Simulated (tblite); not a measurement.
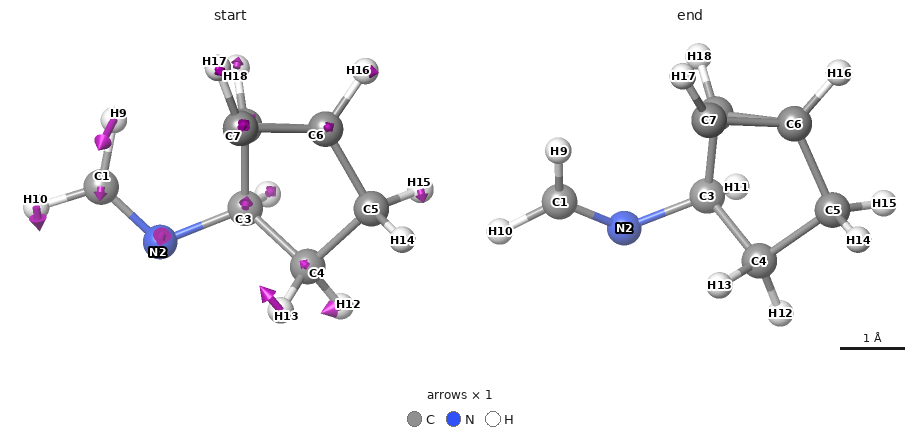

The structure of C₇H₁₀N (multiplicity 2) before (left) and after (right) a relaxation, at one scale. The purple arrows give the displacements, at their true length.

A ball-and-stick model, seen from a free direction.

All numbers below come from GFN2-xTB geometry optimisation, gas phase in tblite 0.8.0. 

**Describe what moved and what it gained.**

Over 89 geometry steps the energy falls by 0.844 eV. An H atom moves most after the best rigid fit: 0.83 Å. By element the largest moves are H 0.83 Å, N 0.46 Å, C 0.28 Å. Among the contacts that change: C–C 1.491 → 1.541 Å, C–H 1.137 → 1.088 Å, C–C 1.507 → 1.459 Å, C–H 1.114 → 1.070 Å. Bond angles that change, for instance: C–C–H 113.5° → 129.5°, C–C–H 118.4° → 129.6°, C–C–H 114.1° → 124.4°. Among other motions, torsion angles change about C–N by about 40°. Cost: 0.43 s on 1 thread of Arm Neoverse V2 (shared host).
